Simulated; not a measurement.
Run report: Hf5Ta, single-point calculation

The run: single-point calculation of Hf5Ta (slab, 6 atoms in the cell). Method and program: DFT, PBEsol, all-electron LAPW, scalar-relativistic, no spin polarisation.

It belongs to a series of runs on one base structure; here: Ta in place of Hf in the middle layer, LAPW. Figures and captions count atoms from 1; the log counts them from 0 in places.

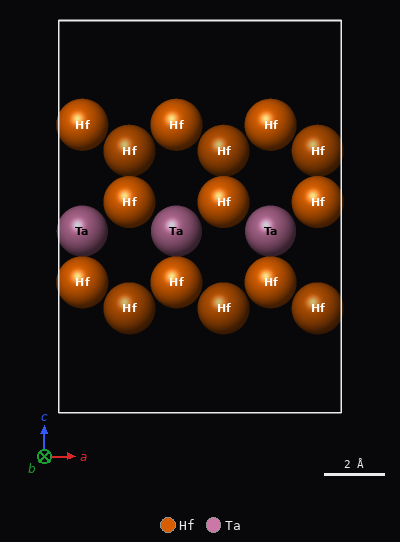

Figure 1. The structure (spheres-only view of the 3 × 1 repeat of the cell, with the vacuum cut short, along the b axis). An atom can appear more than once, as a periodic image.

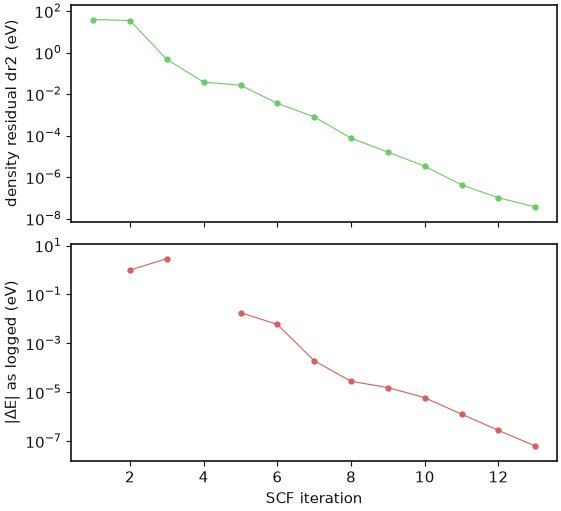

Figure 2. Convergence of the self-consistent field: density residual dr2 and size of the energy change against the SCF iteration. The residual falls at every step.

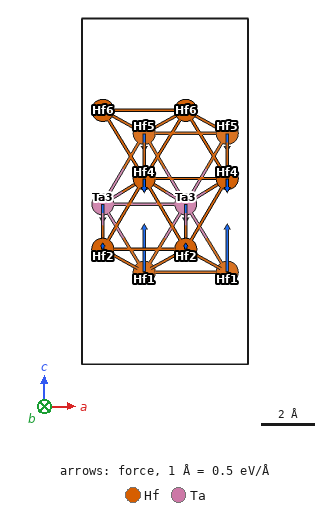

Figure 3. Forces on the atoms as blue arrows (ball-and-stick view of the 2 × 1 repeat of the cell, with the vacuum cut short, along the b axis; atoms are numbered from 1 in the order of the input); the smallest are left out. The largest act on Hf1 (0.94 eV/Å); Ta3 (0.38 eV/Å); Hf5 (0.36 eV/Å); Hf4 (0.29 eV/Å). The geometry is not a stationary point of this energy.

The input and output of the run follow.

The input
```yaml
crystal:
  lattice:
    - [3.1588656729, 0.0, 0.0]
    - [0.0, 4.9986711318, 0.0]
    - [0.0, 0.0, 22.3832]
  atoms:
    - { symbol: Hf, position: [0.75, 0.75, 0.3623767554] }
    - { symbol: Hf, position: [0.25, 0.25, 0.4013869528] }
    - { symbol: Ta, position: [0.25, 0.75, 0.4781961893] }
    - { symbol: Hf, position: [0.75, 0.25, 0.5218038096] }
    - { symbol: Hf, position: [0.75, 0.75, 0.5986130515] }
    - { symbol: Hf, position: [0.25, 0.25, 0.6376232414] }
kpoints:
  mp_grid: { grid: [10, 7, 1] }
scf:
  occupations: { method: fermi_dirac, width: 0.05 }
hamiltonian:
  xc: pbesol
  pseudopotentials: { kind: all_electron, lapw: { basis_error: 0.001 } }
output:
  forces: true
  stress: true
  eigenvalues: true
efield:
  axis: 3
  amplitude: 0
  dipole_correction: true
```

Command:
```bash
dft run input.yaml --threads 2 --pin off --max-ram 4096MiB --backend cpu --events-out ev --progress --plain --runs-dir out
```

Log
```
LAPW: plane waves up to 7.774 Å⁻¹, error target 1.0e-3 eV per atom; small_component_spin mean_spin; Hf in spheres of 1.517 Å, 36 of its electrons in bands, Dirac shells []; Ta in spheres of 1.517 Å, 37 of its electrons in bands, Dirac shells [] (how accurate: hamiltonian.pseudopotentials.lapw.basis_error, Limitations)
Engine: dft, aarch64-unknown-linux-gnu
Pseudopotentials: kind: all_electron
Pseudopotential: Hf, LAPW, valence charge 36, lapw/all_electron/scalar/gaussian/Hf, Koelling and Harmon's equation, gaussian nucleus
Pseudopotential: Ta, LAPW, valence charge 37, lapw/all_electron/scalar/gaussian/Ta, Koelling and Harmon's equation, gaussian nucleus
Functional definition: PBEsol
  exchange = pbesol_x
  correlation = pbesol_c
Crystal: 6 atoms, lattice volume = 353.434 Å³
Basis set: ecut = 230.25442663316917 eV, 2765 PW (Γ), exchange–correlation at level 2
Bands: 131, of which v1, the nominal top of the filled ones, is band 109 counted from 1 (108 counted from 0)
Symmetry: 4 space group operations
Space group: Pmm2 (ITA 25), of the structure as read, at distance tolerance 7.1e-5 Å
k-points: 24 of 70
Non-local potential: Hf, projectors of the file, none
Non-local potential: Ta, projectors of the file, none
Initial density: superposition of atomic densities (neutral atoms: chi_scale 0, normalization atom)
Initial wavefunctions: plane waves of lowest kinetic energy (no species holds an atomic orbital)
Functional: x = pbesol(κ = 0.804, μ = 0.12345679012345678), c = pbesol(β = 0.046)
iter 1 solved again at ethr=1.79e-2 eV; its pass at ethr=1.00e-1 eV (dr2=3.88e1 eV) is discarded
SCF iter   1: F=—  HF=-2475077.426203 eV  |F-HF|=—  |Δ(HF+E_count)|=         —  Δρ=2.72e-2  dr2=3.88e1  ethr=1.79e-2  p=0.000 e·Å  D=2.46e-8 V/Å  ΔV_dip=-0.00 eV  dr2_dipole=2.35e-4  V_vac-E_F(+/−)=6.76/6.76 eV  ⟨swp⟩=2.0  Hψ=19865  notcnv=0
efield: sawtooth ramp at fractional position 0.9500 (placed from the atoms, in the widest stretch of the axis that holds none; the zero of the levels goes with the place), width 0.1000; the density the first Hamiltonian is built on has a dipole p = 0.000 e·Å; the dipole correction subtracts the counter field D = 1.72e-8 V/Å, which shifts the + side's vacuum level by -0.00 eV against the − side's; the planar-averaged density in the ramp window peaks in size at 2.1e-6 e/Å³
preconditioner: auto → LDOS  [metal: Δε(μ)=0.036 eV  Ē_g=18.409 eV  σ=0.050 eV  W_gap=0.18  n_scr=98 (ndim 8)  ℏωp=23.8 eV  f_vac=0.589  D(μ)=7.04/eV (n_scr^D=34)  β→1.0]
SCF iter   2: F=—  HF=-2475076.433526 eV  |F-HF|=—  |Δ(HF+E_count)|=   9.93e-1  Δρ=2.67e-2  dr2=3.48e1  ethr=1.79e-2  p=0.073 e·Å  D=3.73e-2 V/Å  ΔV_dip=-0.84 eV  dr2_dipole=4.21e0  V_vac-E_F(+/−)=2.29/3.12 eV  ⟨swp⟩=3.0  Hψ=9615  notcnv=0
iter 3 solved again at ethr=2.14e-4 eV; its pass at ethr=1.60e-2 eV (dr2=4.64e-1 eV) is discarded
SCF iter   3: F=—  HF=-2475073.523237 eV  |F-HF|=—  |Δ(HF+E_count)|=    2.91e0  Δρ=5.41e-3  dr2=4.65e-1  ethr=2.14e-4  p=0.025 e·Å  D=1.27e-2 V/Å  ΔV_dip=-0.28 eV  dr2_dipole=1.83e-1  V_vac-E_F(+/−)=4.12/4.40 eV  ⟨swp⟩=2.0  Hψ=15966  notcnv=0
SCF iter   4: F=—  HF=-2475073.533986 eV  |F-HF|=—  |Δ(HF+E_count)|=         —  Δρ=2.11e-3  dr2=3.75e-2  ethr=2.14e-4  p=0.009 e·Å  D=4.65e-3 V/Å  ΔV_dip=-0.10 eV  dr2_dipole=7.98e-3  V_vac-E_F(+/−)=4.05/4.15 eV  ⟨swp⟩=2.0  Hψ=9817  notcnv=0
the basis was enlarged: its passes take 1.9 MiB over the memory plan, 2 of 2 planned eigensolver slots
SCF iter   5: F=—  HF=-2475073.515862 eV  |F-HF|=—  |Δ(HF+E_count)|=   1.81e-2  Δρ=1.27e-3  dr2=2.66e-2  ethr=1.73e-5  p=0.005 e·Å  D=2.44e-3 V/Å  ΔV_dip=-0.05 eV  dr2_dipole=3.93e-6  V_vac-E_F(+/−)=4.00/4.05 eV  ⟨swp⟩=2.0  Hψ=9482  notcnv=0
SCF iter   6: F=—  HF=-2475073.509960 eV  |F-HF|=—  |Δ(HF+E_count)|=   5.90e-3  Δρ=6.38e-4  dr2=3.57e-3  ethr=1.23e-5  p=0.002 e·Å  D=8.21e-4 V/Å  ΔV_dip=-0.02 eV  dr2_dipole=2.59e-5  V_vac-E_F(+/−)=4.03/4.04 eV  ⟨swp⟩=2.0  Hψ=9508  notcnv=0
SCF iter   7: F=—  HF=-2475073.510152 eV  |F-HF|=—  |Δ(HF+E_count)|=   1.93e-4  Δρ=2.39e-4  dr2=7.89e-4  ethr=1.64e-6  p=-0.001 e·Å  D=-5.84e-4 V/Å  ΔV_dip=0.01 eV  dr2_dipole=3.00e-5  V_vac-E_F(+/−)=4.01/3.99 eV  ⟨swp⟩=2.8  Hψ=9528  notcnv=0
SCF iter   8: F=—  HF=-2475073.510124 eV  |F-HF|=—  |Δ(HF+E_count)|=   2.80e-5  Δρ=1.00e-4  dr2=7.51e-5  ethr=3.64e-7  p=-0.002 e·Å  D=-1.06e-3 V/Å  ΔV_dip=0.02 eV  dr2_dipole=1.01e-6  V_vac-E_F(+/−)=3.99/3.97 eV  ⟨swp⟩=2.8  Hψ=9549  notcnv=0
SCF iter   9: F=—  HF=-2475073.510140 eV  |F-HF|=—  |Δ(HF+E_count)|=   1.55e-5  Δρ=4.53e-5  dr2=1.59e-5  ethr=3.46e-8  p=-0.002 e·Å  D=-1.27e-3 V/Å  ΔV_dip=0.03 eV  dr2_dipole=1.00e-8  V_vac-E_F(+/−)=3.99/3.96 eV  ⟨swp⟩=3.0  Hψ=9784  notcnv=0
SCF iter  10: F=—  HF=-2475073.510146 eV  |F-HF|=—  |Δ(HF+E_count)|=   5.95e-6  Δρ=2.04e-5  dr2=3.35e-6  ethr=7.33e-9  p=-0.003 e·Å  D=-1.31e-3 V/Å  ΔV_dip=0.03 eV  dr2_dipole=1.76e-8  V_vac-E_F(+/−)=3.98/3.95 eV  ⟨swp⟩=3.0  Hψ=9822  notcnv=0
SCF iter  11: F=—  HF=-2475073.510147 eV  |F-HF|=—  |Δ(HF+E_count)|=   1.26e-6  Δρ=7.17e-6  dr2=4.17e-7  ethr=1.55e-9  p=-0.003 e·Å  D=-1.30e-3 V/Å  ΔV_dip=0.03 eV  dr2_dipole=2.37e-8  V_vac-E_F(+/−)=3.98/3.95 eV  ⟨swp⟩=3.0  Hψ=9804  notcnv=0
SCF iter  12: F=—  HF=-2475073.510147 eV  |F-HF|=—  |Δ(HF+E_count)|=   2.75e-7  Δρ=4.21e-6  dr2=1.01e-7  ethr=1.92e-10  p=-0.003 e·Å  D=-1.29e-3 V/Å  ΔV_dip=0.03 eV  dr2_dipole=1.94e-9  V_vac-E_F(+/−)=3.98/3.95 eV  ⟨swp⟩=3.0  Hψ=9826  notcnv=0
SCF iter  13: F=-2475073.510147 eV  HF=-2475073.510147 eV  |F-HF|=1.58e-8  |Δ(HF+E_count)|=   6.29e-8  Δρ=2.45e-6  dr2=3.65e-8  ethr=4.65e-11  p=-0.003 e·Å  D=-1.28e-3 V/Å  ΔV_dip=0.03 eV  dr2_dipole=7.88e-9  V_vac-E_F(+/−)=3.98/3.95 eV  ⟨swp⟩=3.0  Hψ=9710  notcnv=0
SCF 1 converged in 13 iterations: F = -2475073.510147 eV  dr2 = 3.65e-8
SCF converged after 13 iterations
Free energy (F): -2475073.510147 eV
Harris-Foulkes:  -2475073.510147 eV  (|F-HF|=1.58e-8)
Internal energy: -2475073.430853 eV  (E = F + TS)
E sigma→0 (E₀):  -2475073.470500 eV
Entropy (-TS):   -0.079295 eV (-13.216 meV/atom)
Fermi energy:    5.241530 eV
Dipole field:    D = -0.001282 V/Å  (p = -0.002504 e·Å, saw-weighted, corrected)
Work function:   Φ+ = 3.9796 eV   Φ− = 3.9509 eV
Levels:          The Fermi level and band energies are counted from a zero that moves with the ramp; work functions are not
--- Per-component energies (eV) ---
  E_band       = -14135.178827
  E_kinetic    = 2755244.846882
  E_xc         = -49943.806808
  E_efield     = 0.000001  (sawtooth field / dipole correction)
  E_electrostatic = -5180374.470928  (all electrons and nuclei)
  E_smearing   = -0.079295  (= −TS)
  E_closure    = 0.000000  (closes the sum)
  E_atoms      = -2475028.098904  (free atoms, spherical and without spin; not in F)
  Σ components = -2475073.510147   (vs F -2475073.510147, Δ=0.00e0)
  Basis errors (estimates in eV, not in F): energy 3.1e-4 per atom: plane waves 2.7e-4 (1.6e-4 summed), levels above the bands 4.0e-47, relativity 4.7e-8, radial functions 3.1e-5, core shells 4.6e-7; eigenvalues (radial functions only) 5.7e-7; not estimated: angular momenta, meshes, grids; target (lapw.basis_error) 1.0e-3; muffin-tin radii Hf 1.517 Å, Ta 1.517 Å
--- Forces (eV/Å), atoms counted from 1 ---
  atom   1  Hf    -0.00000000     0.00000000     0.93543766
  atom   2  Hf    -0.00000000     0.00000000     0.13328221
  atom   3  Ta     0.00000000     0.00000000    -0.37667210
  atom   4  Hf     0.00000000    -0.00000000    -0.28573768
  atom   5  Hf     0.00000000    -0.00000000    -0.36274505
  atom   6  Hf     0.00000000    -0.00000000    -0.04346548
  max |Σ_I F_I| component: 9.96e-5 eV/Å
--- Stress (GPa, compression-positive) ---
       -3.685304       0.000000       0.000000
        0.000000      -1.819545       0.000000
        0.000000       0.000000      -1.841354
  P = ⅓ Tr σ = -2.4487 GPa (-24.487 kbar)
--- Band table (eV; the first three rows and the last of 24) ---
  k-point 0: bands = ["-211.4586", "-211.4533", "-211.4434", "-211.4250", "-211.4204", "-196.2909", "-196.2838", "-196.2786", "-196.2780", "-196.2472", "-196.2439", "-196.2411", "-196.2388", "-196.2234", "-196.2179", "-195.8990", "-195.8841", "-195.8781", "-195.8726", "-195.8726", "-195.8673", "-195.8608", "-195.8598", "-195.8393", "-195.8356", "-195.7785", "-195.7694", "-195.7640", "-195.7507", "-195.7488", "-62.6320", "-56.9610", "-56.9505", "-56.5868", "-56.5588", "-56.4741", "-29.1825", "-29.1396", "-28.9263", "-25.8411", "-25.8311", "-25.8096", "-25.7155", "-25.3576", "-25.3365", "-25.3333", "-25.2788", "-25.2462", "-25.0377", "-25.0323", "-25.0225", "-24.9883", "-24.9580", "-24.8803", "-14.5161", "-14.5121", "-14.5100", "-14.5030", "-14.5011", "-14.4807", "-14.4668", "-6.9877", "-6.9871", "-6.9818", "-6.9786", "-6.9445", "-6.9356", "-6.9345", "-6.9330", "-6.9325", "-6.9258", "-6.9202", "-6.9024", "-6.8945", "-6.8716", "-6.5948", "-6.5795", "-6.5694", "-6.5688", "-6.5684", "-6.5637", "-6.5583", "-6.5559", "-6.5462", "-6.5443", "-6.5417", "-6.5272", "-6.5189", "-6.5153", "-6.4669", "-6.4650", "-6.4560", "-6.4496", "-6.4473", "-6.4442", "-6.4124", "-1.8527", "-0.3417", "1.1446", "1.7664", "2.3619", "2.8164", "3.1653", "4.4328", "4.6565", "4.6824", "5.1440", "5.2976", "5.7793", "5.7960", "5.9265", "6.2804", "6.5386", "6.5826", "6.6391", "6.8224", "6.8429", "6.9038", "7.1466", "7.2522", "7.3484", "7.6385", "8.0570", "8.3599", "8.8986", "8.9256", "8.9929", "9.7050", "10.1790", "10.2401", "10.4715"]
  k-point 1: bands = ["-211.4586", "-211.4533", "-211.4434", "-211.4250", "-211.4204", "-196.2909", "-196.2838", "-196.2786", "-196.2780", "-196.2472", "-196.2439", "-196.2411", "-196.2388", "-196.2234", "-196.2179", "-195.8990", "-195.8841", "-195.8781", "-195.8726", "-195.8726", "-195.8673", "-195.8608", "-195.8598", "-195.8393", "-195.8356", "-195.7785", "-195.7694", "-195.7640", "-195.7507", "-195.7488", "-62.6320", "-56.9607", "-56.9501", "-56.5868", "-56.5593", "-56.4746", "-29.1802", "-29.1407", "-28.9261", "-25.8706", "-25.7971", "-25.7773", "-25.7103", "-25.3589", "-25.3377", "-25.3304", "-25.3273", "-25.1854", "-25.0640", "-25.0382", "-25.0290", "-25.0120", "-24.9571", "-24.8813", "-14.5161", "-14.5121", "-14.5100", "-14.5031", "-14.5011", "-14.4807", "-14.4668", "-6.9877", "-6.9870", "-6.9816", "-6.9786", "-6.9446", "-6.9357", "-6.9346", "-6.9332", "-6.9325", "-6.9259", "-6.9204", "-6.9023", "-6.8945", "-6.8716", "-6.5954", "-6.5792", "-6.5699", "-6.5690", "-6.5682", "-6.5634", "-6.5584", "-6.5545", "-6.5464", "-6.5444", "-6.5412", "-6.5274", "-6.5186", "-6.5155", "-6.4678", "-6.4647", "-6.4567", "-6.4494", "-6.4472", "-6.4442", "-6.4125", "-1.6668", "-0.1898", "1.1529", "1.6862", "2.3865", "2.6956", "3.3733", "4.1245", "4.4342", "4.7032", "5.2319", "5.3094", "5.8808", "5.9078", "6.0317", "6.0594", "6.1749", "6.5406", "6.5776", "6.6135", "6.7587", "6.8272", "6.9666", "7.1456", "7.6456", "8.1634", "8.2861", "8.3443", "8.8525", "9.0470", "9.1011", "9.7580", "10.1006", "10.3259", "10.4642"]
  k-point 2: bands = ["-211.4586", "-211.4533", "-211.4434", "-211.4250", "-211.4204", "-196.2909", "-196.2838", "-196.2786", "-196.2780", "-196.2472", "-196.2439", "-196.2411", "-196.2388", "-196.2234", "-196.2179", "-195.8990", "-195.8841", "-195.8781", "-195.8726", "-195.8726", "-195.8673", "-195.8608", "-195.8598", "-195.8393", "-195.8356", "-195.7785", "-195.7694", "-195.7640", "-195.7507", "-195.7488", "-62.6319", "-56.9598", "-56.9491", "-56.5867", "-56.5603", "-56.4757", "-29.1752", "-29.1433", "-28.9256", "-25.8843", "-25.7699", "-25.7059", "-25.6940", "-25.3998", "-25.3357", "-25.3154", "-25.3127", "-25.1649", "-25.1223", "-25.0525", "-25.0524", "-25.0448", "-24.9559", "-24.8832", "-14.5162", "-14.5119", "-14.5099", "-14.5032", "-14.5012", "-14.4806", "-14.4669", "-6.9876", "-6.9869", "-6.9813", "-6.9788", "-6.9447", "-6.9359", "-6.9348", "-6.9335", "-6.9327", "-6.9259", "-6.9208", "-6.9023", "-6.8946", "-6.8717", "-6.5967", "-6.5786", "-6.5703", "-6.5701", "-6.5675", "-6.5630", "-6.5573", "-6.5527", "-6.5467", "-6.5446", "-6.5401", "-6.5279", "-6.5178", "-6.5158", "-6.4688", "-6.4652", "-6.4581", "-6.4490", "-6.4468", "-6.4443", "-6.4128", "-1.1362", "0.2437", "1.2192", "1.3424", "2.3137", "2.3537", "3.7591", "3.7930", "4.2382", "4.7197", "5.1117", "5.4483", "5.6103", "5.8103", "5.9247", "6.0051", "6.0775", "6.1443", "6.2770", "6.5663", "6.6229", "6.7671", "6.8433", "7.2561", "7.9938", "8.3400", "8.7668", "8.9176", "8.9387", "9.4033", "9.4351", "9.7696", "9.8916", "10.1017", "10.5121"]
  k-point 23: bands = ["-211.4586", "-211.4533", "-211.4434", "-211.4250", "-211.4204", "-196.2909", "-196.2838", "-196.2786", "-196.2780", "-196.2472", "-196.2439", "-196.2411", "-196.2388", "-196.2234", "-196.2179", "-195.8990", "-195.8841", "-195.8781", "-195.8726", "-195.8726", "-195.8673", "-195.8608", "-195.8598", "-195.8393", "-195.8356", "-195.7785", "-195.7694", "-195.7640", "-195.7507", "-195.7488", "-62.6184", "-56.9382", "-56.9266", "-56.5654", "-56.5379", "-56.4578", "-29.2427", "-29.1424", "-29.1044", "-25.8825", "-25.8147", "-25.7838", "-25.7767", "-25.7487", "-25.6748", "-25.3412", "-25.3387", "-25.3238", "-25.2803", "-25.1894", "-25.1100", "-25.0934", "-25.0254", "-25.0008", "-14.5134", "-14.5132", "-14.5118", "-14.5091", "-14.4918", "-14.4838", "-14.4682", "-6.9858", "-6.9854", "-6.9784", "-6.9770", "-6.9548", "-6.9520", "-6.9433", "-6.9307", "-6.9259", "-6.9138", "-6.9054", "-6.9028", "-6.8939", "-6.8700", "-6.5980", "-6.5804", "-6.5729", "-6.5717", "-6.5665", "-6.5574", "-6.5544", "-6.5531", "-6.5526", "-6.5455", "-6.5394", "-6.5300", "-6.5176", "-6.5165", "-6.4671", "-6.4653", "-6.4618", "-6.4590", "-6.4514", "-6.4293", "-6.4171", "1.7053", "1.7664", "2.1360", "2.1814", "2.7397", "2.7409", "3.8955", "3.9189", "4.1501", "4.1974", "4.6435", "4.7540", "5.4652", "5.5006", "5.9131", "5.9280", "6.3819", "6.4851", "6.6357", "7.1026", "7.4761", "7.6058", "8.1608", "8.3025", "8.3304", "8.3571", "8.9315", "8.9655", "10.4673", "10.8049", "10.8354", "11.2743", "11.3168", "11.7325", "11.7760"]
```

Summary

- outcome: converged
- electrons in bands (core shells apart): 217
- free energy: −2475073.5101 eV
- Fermi energy: 5.242 eV
- largest force (length of the vector): 0.935 eV/Å
- hardware: 2 threads of Arm Neoverse V2, 24 GiB of memory available, shared host
- wall time: 5.9 min (CPU time 12 min)
- peak memory: 1.5 GiB

Remarks

Spin–orbit coupling is left out, which matters for Hf and Ta.
